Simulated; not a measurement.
**Run report: C$_{3}$H$_{11}$NO$_{3}$Ti, geometry relaxation (part 2 of 2)**

C$_{3}$H$_{11}$NO$_{3}$Ti; RKS PBE-D4/def2-SVP. The geometry: force-field start.

Geometry of the input (Å):
```
C  -0.9659  -1.3145  0.1842
C  -0.8215  0.0132  -0.6324
C  -1.5302  -0.0989  -2.0131
N  0.6834  0.2857  -0.8068
Ti 1.4348  0.5531  1.0416
O  2.9339  1.8351  0.9080
O  2.1252  -1.1504  1.7623
O  0.1308  1.3220  2.2840
H  -2.0934  -1.4676  0.3373
H  -0.5286  -2.1270  -0.3176
H  -0.5801  -1.1607  1.2039
H  -1.2597  0.8685  -0.0567
H  -2.6328  -0.2696  -1.8893
H  -1.0719  -0.9153  -2.5719
H  -1.3813  0.8329  -2.5609
H  0.7280  1.2209  -1.2858
H  2.5658  2.6295  0.4343
H  2.1470  -1.7208  0.9776
H  0.0747  0.6596  3.0574
```

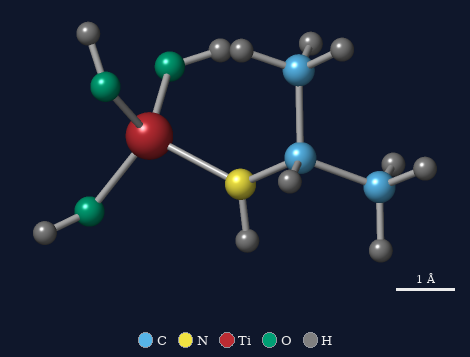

Figure 1. The geometry at step 11 of the log (ball-and-stick view, seen at a tilt).

### Trajectory as extended XYZ, continued
```
19
Properties=species:S:1:pos:R:3:forces:R:3 step=5 energy=-34013.06378
C    -1.2036   -1.2791    0.1911    0.2881   0.0969   0.2795
C    -0.9470    0.0360   -0.5644   -0.1328  -0.2629  -0.1998
C    -1.4342   -0.1173   -2.0125    0.0049   0.2613  -0.0630
N     0.4696    0.4197   -0.5248   -0.2853  -0.1787   0.2034
Ti    1.5686    0.6406    1.0018   -0.0905   0.0075   0.0404
O     2.8196    1.8750    0.5594   -0.0116   0.1766   0.0953
O     2.3591   -0.9263    1.4815   -0.0703   0.0000  -0.0630
O     0.4291    1.1786    2.3103    0.0391  -0.0780   0.0105
H    -2.2801   -1.5469    0.2055    0.0202   0.0626  -0.0552
H    -0.6359   -2.1161   -0.2705   -0.0242   0.0498  -0.0151
H    -0.8728   -1.1887    1.2476   -0.0009  -0.0198   0.0054
H    -1.5721    0.8276   -0.0723    0.0762  -0.0493  -0.0413
H    -2.5093   -0.3877   -2.0522    0.0170  -0.0063   0.0325
H    -0.8607   -0.8977   -2.5563    0.0262   0.0048   0.0769
H    -1.3170    0.8403   -2.5613    0.0041  -0.0030  -0.0773
H     0.7537    0.9195   -1.3714    0.0766   0.0464  -0.1506
H     2.8059    2.8060    0.8550    0.0156  -0.1479  -0.0676
H     2.1819   -1.7866    1.0629    0.0069   0.0057   0.0111
H     0.2034    0.6988    3.1266    0.0406   0.0342  -0.0222
19
Properties=species:S:1:pos:R:3:forces:R:3 step=6 energy=-34013.08074
C    -1.1549   -1.2595    0.2249   -0.0921  -0.0132  -0.1253
C    -0.9540    0.0322   -0.5837    0.0576   0.0473   0.1172
C    -1.4339   -0.1054   -2.0339   -0.0152  -0.1399   0.0641
N     0.4537    0.4236   -0.5344    0.0765   0.1779  -0.1507
Ti    1.5363    0.6299    1.0048    0.0181  -0.0584  -0.0025
O     2.8086    1.8531    0.5943   -0.0083   0.2633   0.0452
O     2.3006   -0.9548    1.4609   -0.0237  -0.0321  -0.0389
O     0.4118    1.1570    2.3268   -0.0382  -0.0330   0.0687
H    -2.2271   -1.5409    0.2538   -0.0069  -0.0396   0.0261
H    -0.5831   -2.0947   -0.2336   -0.0105   0.0152   0.0114
H    -0.8093   -1.1384    1.2738   -0.0135   0.0621  -0.0744
H    -1.5770    0.8235   -0.0933   -0.0154  -0.0076  -0.0151
H    -2.5078   -0.3801   -2.0725    0.0034  -0.0058  -0.0153
H    -0.8539   -0.8943   -2.5583   -0.0115   0.0043  -0.0141
H    -1.3109    0.8440   -2.5971    0.0167  -0.0064   0.0601
H     0.7525    0.9170   -1.3883    0.0008  -0.0739   0.1101
H     2.7606    2.8023    0.8264    0.0266  -0.2278  -0.0475
H     2.1159   -1.8057    1.0259    0.0082   0.0312   0.0174
H     0.2300    0.6870    3.1597    0.0274   0.0363  -0.0367
19
Properties=species:S:1:pos:R:3:forces:R:3 step=7 energy=-34013.09210
C    -1.2156   -1.1895    0.2542    0.0357   0.0345   0.0439
C    -0.9774    0.0559   -0.6085    0.0034  -0.0166  -0.0433
C    -1.4102   -0.1620   -2.0632    0.0273   0.0230   0.0046
N     0.4288    0.4575   -0.5282   -0.0364   0.0021   0.0249
Ti    1.5322    0.6177    1.0026   -0.0371  -0.0500  -0.0647
O     2.7522    1.9025    0.6092   -0.0107  -0.0364   0.0517
O     2.3700   -0.9573    1.3618   -0.0162   0.0808  -0.0010
O     0.4232    1.0345    2.3809    0.0487  -0.0842   0.1851
H    -2.2863   -1.4781    0.2679    0.0050  -0.0008  -0.0181
H    -0.6166   -2.0485   -0.1180   -0.0249   0.0329  -0.0060
H    -0.9092   -0.9733    1.2975   -0.0214  -0.0554   0.0397
H    -1.6251    0.8692   -0.1905    0.0279  -0.0079  -0.0058
H    -2.4836   -0.4338   -2.1239    0.0037  -0.0130   0.0045
H    -0.8181   -0.9706   -2.5420    0.0070   0.0030   0.0310
H    -1.2686    0.7666   -2.6549    0.0039  -0.0146  -0.0292
H     0.7633    0.9064   -1.3900   -0.0196   0.0183   0.0188
H     2.7265    2.8225    0.9257    0.0028  -0.0058  -0.0084
H     2.1946   -1.8092    0.9278   -0.0075   0.0022  -0.0170
H     0.3780    0.5852    3.2476    0.0086   0.0879  -0.2107
19
Properties=species:S:1:pos:R:3:forces:R:3 step=8 energy=-34013.10718
C    -1.2202   -1.1469    0.2815    0.0160   0.0364  -0.0008
C    -1.0052    0.0748   -0.6198   -0.0240   0.0345  -0.0601
C    -1.3779   -0.2183   -2.0792    0.0127  -0.0248   0.0305
N     0.3754    0.5371   -0.5144    0.0599   0.0244  -0.0604
Ti    1.5159    0.6144    0.9929    0.0662   0.0107   0.0354
O     2.7666    1.8742    0.6241   -0.0301  -0.0291  -0.0064
O     2.3233   -0.9873    1.2836   -0.0255  -0.0051  -0.0247
O     0.4901    1.0282    2.4361   -0.0073  -0.0423   0.0297
H    -2.2750   -1.4893    0.2595    0.0192   0.0143  -0.0049
H    -0.5685   -1.9852   -0.0457   -0.0199   0.0058   0.0164
H    -0.9653   -0.8890    1.3296   -0.0138  -0.0333   0.0217
H    -1.6907    0.8819   -0.2570   -0.0605  -0.0141   0.0042
H    -2.4387   -0.5296   -2.1623   -0.0148  -0.0092  -0.0131
H    -0.7430   -1.0286   -2.4963    0.0083   0.0104   0.0238
H    -1.2430    0.6838   -2.7123   -0.0004  -0.0095  -0.0010
H     0.6701    1.0761   -1.3399   -0.0062  -0.0190   0.0490
H     2.7684    2.7812    0.9760    0.0051   0.0150   0.0107
H     2.1145   -1.8185    0.8237    0.0072   0.0120   0.0002
H     0.4615    0.5365    3.2760    0.0079   0.0230  -0.0500
19
Properties=species:S:1:pos:R:3:forces:R:3 step=9 energy=-34013.11448
C    -1.2506   -1.0577    0.3319   -0.0049  -0.0297   0.0601
C    -1.0414    0.1131   -0.6399   -0.0782   0.0317  -0.1038
C    -1.3295   -0.3010   -2.1000    0.1280  -0.0519   0.0877
N     0.3162    0.6316   -0.4976    0.0603   0.1071  -0.1150
Ti    1.5052    0.6029    0.9801   -0.0332  -0.0533   0.1155
O     2.7522    1.8747    0.6448   -0.0302   0.2459   0.1345
O     2.3119   -1.0227    1.1461   -0.0860   0.0896  -0.0512
O     0.5485    0.9444    2.4993    0.0855  -0.0993  -0.0527
H    -2.2896   -1.4471    0.2666    0.0931   0.0184   0.0298
H    -0.5472   -1.8914    0.0891   -0.1335   0.1560   0.0617
H    -1.0659   -0.7298    1.3825   -0.0289  -0.0689  -0.2115
H    -1.7836    0.9165   -0.3678    0.1110  -0.1599  -0.0479
H    -2.3744   -0.6616   -2.2178    0.0695   0.0080   0.0340
H    -0.6366   -1.1167   -2.4219   -0.1331   0.1829   0.0760
H    -1.1976    0.5593   -2.7947    0.0183  -0.0851   0.0777
H     0.5898    1.2340   -1.2905   -0.0471  -0.1013   0.1443
H     2.7903    2.7579    1.0676   -0.0176  -0.2976  -0.1303
H     2.0778   -1.8310    0.6569    0.0176   0.0536   0.0164
H     0.5828    0.4204    3.3213    0.0093   0.0538  -0.1254
19
Properties=species:S:1:pos:R:3:forces:R:3 step=10 energy=-34013.12342
C    -1.2632   -1.0374    0.3449    0.0108   0.0129   0.0280
C    -1.0412    0.1194   -0.6404   -0.0398  -0.0089  -0.0996
C    -1.3177   -0.3135   -2.0938    0.0723  -0.0167   0.0962
N     0.3166    0.6387   -0.5002    0.0270   0.0487  -0.0313
Ti    1.5042    0.6027    0.9764   -0.0374  -0.0580   0.0556
O     2.7433    1.8839    0.6555   -0.0252  -0.2097  -0.0998
O     2.3177   -1.0193    1.1164   -0.0402   0.0942  -0.0017
O     0.5449    0.9160    2.4963    0.0584  -0.0062  -0.0936
H    -2.3026   -1.4218    0.2825    0.0487   0.0157   0.0113
H    -0.5659   -1.8768    0.1183   -0.0722   0.0855   0.0340
H    -1.0791   -0.6979    1.3886   -0.0214  -0.0434  -0.1228
H    -1.7828    0.9240   -0.3846    0.0615  -0.0797  -0.0254
H    -2.3595   -0.6790   -2.2121    0.0327   0.0007   0.0125
H    -0.6216   -1.1282   -2.3975   -0.0655   0.0902   0.0350
H    -1.1812    0.5365   -2.7973    0.0103  -0.0455   0.0381
H     0.5946    1.2318   -1.2959   -0.0420  -0.0557   0.0845
H     2.7753    2.7527    1.0829    0.0120   0.1982   0.1013
H     2.0933   -1.8170    0.6086    0.0028  -0.0066  -0.0187
H     0.5833    0.3809    3.3076    0.0071  -0.0159  -0.0036
19
Properties=species:S:1:pos:R:3:forces:R:3 step=11 energy=-34013.13193
C    -1.2961   -0.9922    0.3706    0.0301   0.0421  -0.0159
C    -1.0524    0.1318   -0.6469   -0.0159  -0.0160  -0.0850
C    -1.2868   -0.3506   -2.0903    0.0362   0.0090   0.0999
N     0.2971    0.6678   -0.4929   -0.0117  -0.0238   0.0458
Ti    1.4991    0.5993    0.9694   -0.0148  -0.0392   0.0291
O     2.7270    1.8943    0.6657   -0.0067  -0.0965  -0.0598
O     2.3260   -1.0189    1.0475   -0.0463   0.0087  -0.0284
O     0.5680    0.8649    2.5138    0.0410  -0.0442   0.0066
H    -2.3323   -1.3793    0.2977    0.0079   0.0031  -0.0019
H    -0.5952   -1.8370    0.1890   -0.0313   0.0394   0.0161
H    -1.1341   -0.6206    1.4041   -0.0080  -0.0187  -0.0514
H    -1.8043    0.9375   -0.4376    0.0273  -0.0337  -0.0128
H    -2.3202   -0.7324   -2.2221    0.0053  -0.0062  -0.0004
H    -0.5746   -1.1642   -2.3471   -0.0240   0.0323   0.0091
H    -1.1400    0.4764   -2.8175    0.0072  -0.0244   0.0207
H     0.5721    1.2678   -1.2818   -0.0196  -0.0063   0.0173
H     2.7685    2.7484    1.1254    0.0070   0.1003   0.0569
H     2.1142   -1.7974    0.5034    0.0165   0.0439   0.0165
H     0.6221    0.2999    3.3056   -0.0003   0.0303  -0.0624
19
Properties=species:S:1:pos:R:3:forces:R:3 step=12 energy=-34013.13935
C    -1.3488   -0.9155    0.4088    0.0310   0.0248  -0.0125
C    -1.0743    0.1547   -0.6576   -0.0072  -0.0482  -0.0355
C    -1.2346   -0.4173   -2.0791    0.0615   0.0259   0.0600
N     0.2593    0.7194   -0.4729   -0.0518  -0.0401   0.0317
Ti    1.4915    0.5961    0.9599   -0.0081  -0.0527   0.0334
O     2.7053    1.9091    0.6791    0.0139   0.1209   0.0648
O     2.3252   -1.0217    0.9327   -0.0885  -0.1178  -0.1434
O     0.6163    0.7879    2.5482    0.0506  -0.1127   0.0548
H    -2.3769   -1.3171    0.3093    0.0068  -0.0121   0.0094
H    -0.6326   -1.7624    0.3044   -0.0491   0.0719   0.0074
H    -1.2322   -0.4908    1.4276   -0.0071  -0.0200  -0.0535
H    -1.8457    0.9602   -0.5275    0.0541  -0.0630  -0.0221
H    -2.2541   -0.8274   -2.2371    0.0203   0.0007   0.0130
H    -0.4949   -1.2306   -2.2542   -0.0658   0.0742   0.0197
H    -1.0677    0.3680   -2.8481    0.0070  -0.0388   0.0340
H     0.5260    1.3392   -1.2482    0.0113   0.0212  -0.0121
H     2.7719    2.7327    1.1986   -0.0105  -0.1141  -0.0714
H     2.1397   -1.7550    0.3146    0.0434   0.1874   0.1453
H     0.6850    0.1662    3.2976   -0.0119   0.0926  -0.1231
19
Properties=species:S:1:pos:R:3:forces:R:3 step=13 energy=-34013.14302
C    -1.3737   -0.8819    0.4283    0.0385   0.0306  -0.0270
C    -1.0824    0.1624   -0.6591   -0.0219  -0.0159  -0.0473
C    -1.2070   -0.4429   -2.0700    0.0383   0.0035   0.0707
N     0.2420    0.7434   -0.4631   -0.0331  -0.0341   0.0353
Ti    1.4891    0.5946    0.9537   -0.0016  -0.0378   0.0293
O     2.6983    1.9146    0.6832    0.0051   0.0602   0.0295
O     2.3202   -1.0225    0.8786   -0.0671  -0.0803  -0.1097
O     0.6386    0.7483    2.5586    0.0403  -0.0973   0.0370
H    -2.3935   -1.3001    0.3131    0.0098  -0.0053   0.0019
H    -0.6446   -1.7211    0.3649   -0.0368   0.0480   0.0052
H    -1.2873   -0.4308    1.4383   -0.0007  -0.0161  -0.0489
H    -1.8617    0.9644   -0.5671    0.0418  -0.0447  -0.0091
H    -2.2201   -0.8633   -2.2408    0.0136  -0.0023   0.0061
H    -0.4596   -1.2552   -2.2065   -0.0486   0.0509   0.0044
H    -1.0257    0.3230   -2.8547    0.0061  -0.0273   0.0397
H     0.5064    1.3694   -1.2348    0.0024   0.0076   0.0017
H     2.7701    2.7258    1.2184   -0.0038  -0.0542  -0.0351
H     2.1416   -1.7310    0.2323    0.0297   0.1326   0.1124
H     0.7075    0.0986    3.2832   -0.0122   0.0818  -0.0960
19
Properties=species:S:1:pos:R:3:forces:R:3 step=14 energy=-34013.14585
C    -1.3913   -0.8494    0.4429    0.0133   0.0214   0.0092
C    -1.0895    0.1730   -0.6599   -0.0101  -0.0483  -0.0302
C    -1.1806   -0.4685   -2.0556    0.0181   0.0281   0.0393
N     0.2252    0.7691   -0.4512   -0.0162  -0.0054   0.0089
Ti    1.4885    0.5940    0.9474   -0.0104  -0.0259   0.0094
O     2.6946    1.9193    0.6849   -0.0056  -0.0161  -0.0117
O     2.3083   -1.0252    0.8257   -0.0257  -0.0021  -0.0273
O     0.6574    0.7086    2.5639    0.0297  -0.0488   0.0135
H    -2.4001   -1.2896    0.3120    0.0135   0.0011   0.0037
H    -0.6463   -1.6759    0.4179   -0.0256   0.0290  -0.0007
H    -1.3359   -0.3746    1.4434   -0.0031  -0.0184  -0.0288
H    -1.8770    0.9686   -0.6022    0.0265  -0.0209  -0.0046
H    -2.1873   -0.8986   -2.2385    0.0073  -0.0001   0.0040
H    -0.4273   -1.2790   -2.1560   -0.0199   0.0210   0.0038
H    -0.9840    0.2787   -2.8531    0.0027  -0.0125   0.0068
H     0.4871    1.4034   -1.2173   -0.0002   0.0005   0.0070
H     2.7697    2.7209    1.2310    0.0067   0.0178   0.0127
H     2.1271   -1.7103    0.1593    0.0083   0.0350   0.0293
H     0.7195    0.0312    3.2615   -0.0094   0.0446  -0.0442
19
Properties=species:S:1:pos:R:3:forces:R:3 step=15 energy=-34013.14675
C    -1.4059   -0.8306    0.4539    0.0113  -0.0015  -0.0171
C    -1.0951    0.1751   -0.6602   -0.0091   0.0155  -0.0092
C    -1.1606   -0.4834   -2.0473    0.0032  -0.0052   0.0173
N     0.2106    0.7859   -0.4415    0.0071  -0.0011   0.0048
Ti    1.4870    0.5944    0.9424    0.0004   0.0017  -0.0053
O     2.6922    1.9215    0.6824   -0.0065   0.0134   0.0102
O     2.2996   -1.0246    0.7902   -0.0089  -0.0040  -0.0078
O     0.6750    0.6873    2.5683    0.0105  -0.0283   0.0118
H    -2.4067   -1.2845    0.3127   -0.0028  -0.0022   0.0015
H    -0.6526   -1.6486    0.4538   -0.0015  -0.0042   0.0012
H    -1.3712   -0.3420    1.4473   -0.0010   0.0051  -0.0034
H    -1.8877    0.9655   -0.6262    0.0009   0.0013   0.0020
H    -2.1623   -0.9200   -2.2409    0.0003  -0.0036  -0.0020
H    -0.4037   -1.2921   -2.1236   -0.0019   0.0004  -0.0036
H    -0.9522    0.2523   -2.8522    0.0000  -0.0036   0.0107
H     0.4686    1.4280   -1.2025   -0.0017  -0.0032   0.0049
H     2.7775    2.7148    1.2404    0.0036  -0.0132  -0.0082
H     2.1161   -1.6957    0.1113    0.0032   0.0089   0.0075
H     0.7295   -0.0077    3.2479   -0.0071   0.0235  -0.0153
19
Properties=species:S:1:pos:R:3:forces:R:3 step=16 energy=-34013.14697
C    -1.4138   -0.8180    0.4592    0.0045  -0.0077   0.0132
C    -1.0993    0.1796   -0.6607   -0.0035   0.0007   0.0014
C    -1.1484   -0.4954   -2.0399    0.0008  -0.0093  -0.0065
N     0.2015    0.7984   -0.4365    0.0043   0.0024  -0.0015
Ti    1.4854    0.5959    0.9383   -0.0031   0.0053   0.0020
O     2.6902    1.9243    0.6823   -0.0050   0.0198   0.0172
O     2.2923   -1.0238    0.7655   -0.0020  -0.0051  -0.0038
O     0.6843    0.6733    2.5700    0.0090  -0.0119  -0.0027
H    -2.4107   -1.2794    0.3137    0.0045   0.0035   0.0013
H    -0.6559   -1.6323    0.4737   -0.0106   0.0133  -0.0017
H    -1.3905   -0.3197    1.4483   -0.0008  -0.0052  -0.0062
H    -1.8960    0.9668   -0.6412    0.0083  -0.0121  -0.0006
H    -2.1458   -0.9398   -2.2390    0.0049   0.0010   0.0013
H    -0.3864   -1.3013   -2.1005   -0.0089   0.0111   0.0038
H    -0.9355    0.2321   -2.8504    0.0010   0.0023  -0.0047
H     0.4577    1.4443   -1.1948   -0.0013   0.0003  -0.0011
H     2.7876    2.7073    1.2531    0.0023  -0.0198  -0.0152
H     2.1090   -1.6843    0.0765    0.0012   0.0034   0.0034
H     0.7323   -0.0324    3.2384   -0.0055   0.0080   0.0003
```

### Summary

- outcome: converged
- total energy: −34013.1471 eV
- mean-field energy: −34012.6706 eV
- dispersion energy: −0.4765 eV
- SCF solution under orbital rotations: stable
- largest force (length of the vector) at the end: 0.027 eV/Å
- dipole moment: 1.24 D
- hardware: 4 CPU threads and a GPU, shared host
- wall time: 33 s (CPU time 41 s)
- peak memory: 0.86 GiB

Hardware: one NVIDIA H100 GPU, with 4 threads of AMD EPYC 7R13. The machine and GPU were shared with other jobs. The program was a development build.
